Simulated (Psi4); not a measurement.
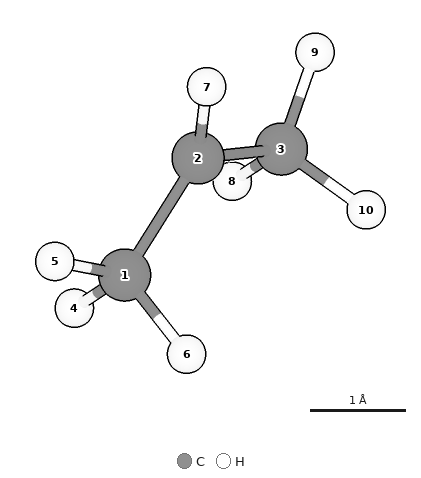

Fig. 1: The structure as given in the input (ball-and-stick view, seen at a tilt; atoms are numbered from 1 in the order of the input). Bond lengths as drawn: C–C 1.48 Å and C–H 1.08 to 1.10 Å.

# C3H7: single-point calculation (part 1 of 2)

- system: C3H7, multiplicity 2, SMILES C[CH]C
- method: MP2/def2-SVP, UHF (Psi4 1.11)

The geometry comes from this level: PBE0-D4/def2-TZVP.

Input (calc.dat):
```
memory 1.6 GB

molecule molecule1 {
  0 2
  C     -0.670800     0.774700    -0.789100
  C      0.422000    -0.150000    -0.409900
  C      0.462500    -0.759500     0.939200
  H     -1.652400     0.364700    -0.523700
  H     -0.672300     0.993600    -1.858600
  H     -0.593400     1.739600    -0.262500
  H      1.301400    -0.211400    -1.041000
  H     -0.510700    -1.180900     1.217600
  H      1.208800    -1.552900     1.010400
  H      0.704900    -0.018000     1.717600
  symmetry c1
}

set globals {
  basis def2-SVP
  reference uhf
  scf_type df
  num_frozen_docc 3
  basis_guess true
}

energy("mp2")
print_variables()
```

Run on 1 thread of AMD EPYC (Zen 3), 24 GiB of memory available, shared host.

Launched with:
```bash
psi4 -i calc.dat -o calc.out -n 1
```

The program's output:
```
Psi4 1.11 release

  //>>>>>>>>>>>>>>>>>>>>>>>>>>>>>>>>>>>//
  //    Guess SCF, def2-sv_p_ Basis    //
  //<<<<<<<<<<<<<<<<<<<<<<<<<<<<<<<<<<<//

   => Loading Basis Set <=

    Name: DEF2-SV_P_
    Role: ORBITAL
    Keyword: BASIS

         ---------------------------------------------------------
                           SCF Castup computation
         ---------------------------------------------------------
                                   SCF
                              UHF Reference
                        1 Threads,   1525 MiB Core
         ---------------------------------------------------------

  ==> Geometry <==

    Molecular point group: c1
    Full point group: C1

    Geometry (in Angstrom), charge = 0, multiplicity = 2:

       Center              X                  Y                   Z               Mass
    ------------   -----------------  -----------------  -----------------  -----------------
         C           -0.725359053631     0.809117691427    -0.722771304944    12.000000000000
         C            0.367440946369    -0.115582308573    -0.343571304944    12.000000000000
         C            0.407940946369    -0.725082308573     1.005528695056    12.000000000000
         H           -1.706959053631     0.399117691427    -0.457371304944     1.007825032230
         H           -0.726859053631     1.028017691427    -1.792271304944     1.007825032230
         H           -0.647959053631     1.774017691427    -0.196171304944     1.007825032230
         H            1.246840946369    -0.176982308573    -0.974671304944     1.007825032230
         H           -0.565259053631    -1.146482308573     1.283928695056     1.007825032230
         H            1.154240946369    -1.518482308573     1.076728695056     1.007825032230
         H            0.650340946369     0.016417691427     1.783928695056     1.007825032230

  Running in c1 symmetry.

  Rotational constants: A =      1.25208  B =      0.28166  C =      0.25141 [cm^-1]
  Rotational constants: A =  37536.29576  B =   8443.92502  C =   7537.08194 [MHz]
  Nuclear repulsion =   75.722075135983431

  Charge       = 0
  Multiplicity = 2
  Electrons    = 25
  Nalpha       = 13
  Nbeta        = 12

  ==> Algorithm <==

  SCF Algorithm Type is DF.
  DIIS enabled.
  MOM disabled.
  Fractional occupation disabled.
  Guess Type is SAD.
  Energy threshold   = 1.00e-08
  Density threshold  = 1.00e-08
  Integral threshold = 1.00e-12

  ==> Primary Basis <==

  Basis Set: DEF2-SV_P_
    Blend: DEF2-SV_P_
    Number of shells: 32
    Number of basis functions: 56
    Number of Cartesian functions: 59
    Spherical Harmonics?: true
    Max angular momentum: 2

   => Loading Basis Set <=

    Name: (DEF2-SV_P_ AUX)
    Role: JKFIT
    Keyword: DF_BASIS_SCF

  ==> Integral Setup <==

  DFHelper Memory: AOs need 0.010 GiB; user supplied 1.118 GiB.
  SCF_SUBTYPE=INCORE selected. In-core MEM_DF algorithm will be used.
  Using in-core AOs.

  ==> MemDFJK: Density-Fitted J/K Matrices <==

    J tasked:                   Yes
    K tasked:                   Yes
    wK tasked:                   No
    Memory [MiB]:              1144
    Algorithm:                 Core
    Schwarz Cutoff:           1E-12
    Mask sparsity (%):       0.0638
    Fitting Condition:        1E-10

   => Auxiliary Basis Set <=

  Basis Set: (DEF2-SV_P_ AUX)
    Blend: DEF2-UNIVERSAL-JKFIT
    Number of shells: 117
    Number of basis functions: 351
    Number of Cartesian functions: 407
    Spherical Harmonics?: true
    Max angular momentum: 4

  Minimum eigenvalue in the overlap matrix is 4.1217603732E-03.
  Reciprocal condition number of the overlap matrix is 7.0859756162E-04.
    Using symmetric orthogonalization.

  ==> Pre-Iterations <==

  SCF Guess: Superposition of Atomic Densities via on-the-fly atomic UHF (no occupation information).

   -------------------------
    Irrep   Nso     Nmo
   -------------------------
     A         56      56
   -------------------------
    Total      56      56
   -------------------------

  ==> Iterations <==

                           Total Energy        Delta E     RMS |[F,P]|

   @DF-UHF iter SAD:  -116.87603918924873   -1.16876e+02   0.00000e+00
   @DF-UHF iter   1:  -117.41248863964734   -5.36449e-01   7.03204e-03 ADIIS/DIIS
   @DF-UHF iter   2:  -117.51431887874958   -1.01830e-01   2.96960e-03 ADIIS/DIIS
   @DF-UHF iter   3:  -117.53104373003285   -1.67249e-02   7.53870e-04 ADIIS/DIIS
   @DF-UHF iter   4:  -117.53350995073887   -2.46622e-03   1.87404e-04 ADIIS/DIIS
   @DF-UHF iter   5:  -117.53368486170484   -1.74911e-04   8.14279e-05 DIIS
   @DF-UHF iter   6:  -117.53371998949387   -3.51278e-05   3.31290e-05 DIIS
   @DF-UHF iter   7:  -117.53372666157256   -6.67208e-06   1.10996e-05 DIIS
   @DF-UHF iter   8:  -117.53372721753931   -5.55967e-07   4.83077e-06 DIIS
   @DF-UHF iter   9:  -117.53372736892456   -1.51385e-07   1.79056e-06 DIIS
   @DF-UHF iter  10:  -117.53372738932865   -2.04041e-08   6.43215e-07 DIIS
   @DF-UHF iter  11:  -117.53372739218096   -2.85232e-09   1.82308e-07 DIIS
   @DF-UHF iter  12:  -117.53372739240842   -2.27459e-10   5.19835e-08 DIIS
   @DF-UHF iter  13:  -117.53372739242430   -1.58735e-11   1.98681e-08 DIIS
   @DF-UHF iter  14:  -117.53372739242656   -2.25953e-12   6.42734e-09 DIIS
  Energy and wave function converged.

  ==> Post-Iterations <==

   @Spin Contamination Metric:   1.369194649E-02
   @S^2 Expected:                7.500000000E-01
   @S^2 Observed:                7.636919465E-01
   @S   Expected:                5.000000000E-01
   @S   Observed:                5.000000000E-01

    Orbital Energies [Eh]
    ---------------------

    Alpha Occupied:

       1A    -11.224507     2A    -11.212911     3A    -11.212878
       4A     -1.057457     5A     -0.927763     6A     -0.782912
       7A     -0.623790     8A     -0.603835     9A     -0.569548
      10A     -0.539253    11A     -0.503194    12A     -0.495369
      13A     -0.328180

    Alpha Virtual:

      14A      0.181823    15A      0.216993    16A      0.222414
      17A      0.259203    18A      0.282666    19A      0.285324
      20A      0.297305    21A      0.389748    22A      0.449409
      23A      0.564339    24A      0.612439    25A      0.640165
      26A      0.641084    27A      0.683221    28A      0.742889
      29A      0.851094    30A      0.853928    31A      0.887218
      32A      0.914297    33A      0.940009    34A      0.963376
      35A      0.963747    36A      0.980052    37A      0.992435
      38A      0.995620    39A      1.034281    40A      1.107833
      41A      1.241240    42A      1.695914    43A      1.750565
      44A      1.990467    45A      2.062200    46A      2.160243
      47A      2.271914    48A      2.316714    49A      2.326908
      50A      2.447757    51A      2.467229    52A      2.486272
      53A      2.706622    54A      2.734411    55A      2.989232
      56A      2.991887

    Beta Occupied:

       1A    -11.216627     2A    -11.216624     3A    -11.198283
       4A     -1.018571     5A     -0.927063     6A     -0.736335
       7A     -0.615314     8A     -0.562092     9A     -0.559649
      10A     -0.527809    11A     -0.498785    12A     -0.488287

    Beta Virtual:

      13A      0.152684    14A      0.183914    15A      0.223285
      16A      0.224264    17A      0.271196    18A      0.286908
      19A      0.289525    20A      0.300592    21A      0.410957
      22A      0.457040    23A      0.569154    24A      0.615878
      25A      0.655953    26A      0.668744    27A      0.721393
      28A      0.826262    29A      0.853243    30A      0.888697
      31A      0.916071    32A      0.922724    33A      0.939699
      34A      0.964828    35A      0.971572    36A      0.980339
      37A      0.998251    38A      1.015053    39A      1.034987
      40A      1.116619    41A      1.247385    42A      1.733361
      43A      1.800180    44A      1.989574    45A      2.064536
      46A      2.219077    47A      2.275579    48A      2.325036
      49A      2.343085    50A      2.464992    51A      2.484502
      52A      2.488564    53A      2.735101    54A      2.753326
      55A      2.997625    56A      3.003236

    Final Occupation by Irrep:
              A
    DOCC [    12 ]
    SOCC [     1 ]
    NA   [    13 ]
    NB   [    12 ]

  @DF-UHF Final Energy:  -117.53372739242656

   => Energetics <=

    Nuclear Repulsion Energy =             75.7220751359834310
    One-Electron Energy =                -306.8645688224403898
    Two-Electron Energy =                 113.6087662940304028
    Total Energy =                       -117.5337273924265560

  UHF NO Occupations:
  HONO-2 :   11  A 1.9989968
  HONO-1 :   12  A 1.9964191
  HONO-0 :   13  A 1.0000000
  LUNO+0 :   14  A 0.0035809
  LUNO+1 :   15  A 0.0010032
  LUNO+2 :   16  A 0.0009126
  LUNO+3 :   17  A 0.0007539

Computation Completed

  //>>>>>>>>>>>>>>>>>>>>>>>>>>>>>>>>>>>//
  //                SCF                //
  //<<<<<<<<<<<<<<<<<<<<<<<<<<<<<<<<<<<//

   => Loading Basis Set <=

    Name: DEF2-SVP
    Role: ORBITAL
    Keyword: BASIS

         ---------------------------------------------------------
                                   SCF
                              UHF Reference
                        1 Threads,   1525 MiB Core
         ---------------------------------------------------------

  ==> Geometry <==

    Molecular point group: c1
    Full point group: C1

    Geometry (in Angstrom), charge = 0, multiplicity = 2:

       Center              X                  Y                   Z               Mass
    ------------   -----------------  -----------------  -----------------  -----------------
         C           -0.725359053631     0.809117691427    -0.722771304944    12.000000000000
         C            0.367440946369    -0.115582308573    -0.343571304944    12.000000000000
         C            0.407940946369    -0.725082308573     1.005528695056    12.000000000000
         H           -1.706959053631     0.399117691427    -0.457371304944     1.007825032230
         H           -0.726859053631     1.028017691427    -1.792271304944     1.007825032230
         H           -0.647959053631     1.774017691427    -0.196171304944     1.007825032230
         H            1.246840946369    -0.176982308573    -0.974671304944     1.007825032230
         H           -0.565259053631    -1.146482308573     1.283928695056     1.007825032230
         H            1.154240946369    -1.518482308573     1.076728695056     1.007825032230
         H            0.650340946369     0.016417691427     1.783928695056     1.007825032230

  Running in c1 symmetry.

  Rotational constants: A =      1.25208  B =      0.28166  C =      0.25141 [cm^-1]
  Rotational constants: A =  37536.29576  B =   8443.92502  C =   7537.08194 [MHz]
  Nuclear repulsion =   75.722075135983431

  Charge       = 0
  Multiplicity = 2
  Electrons    = 25
  Nalpha       = 13
  Nbeta        = 12

  ==> Algorithm <==

  SCF Algorithm Type is DF.
  DIIS enabled.
  MOM disabled.
  Fractional occupation disabled.
  Guess Type is SAD.
  Energy threshold   = 1.00e-08
  Density threshold  = 1.00e-08
  Integral threshold = 1.00e-12

  ==> Primary Basis <==

  Basis Set: DEF2-SVP
    Blend: DEF2-SVP
    Number of shells: 39
    Number of basis functions: 77
    Number of Cartesian functions: 80
    Spherical Harmonics?: true
    Max angular momentum: 2

   => Loading Basis Set <=
```

Cost: the Psi4 run behind this (10 atoms in its input) took 3.6 s of wall time on one thread of AMD EPYC 7B13 (Zen 3). The machine was shared with other jobs, which can slow a run.
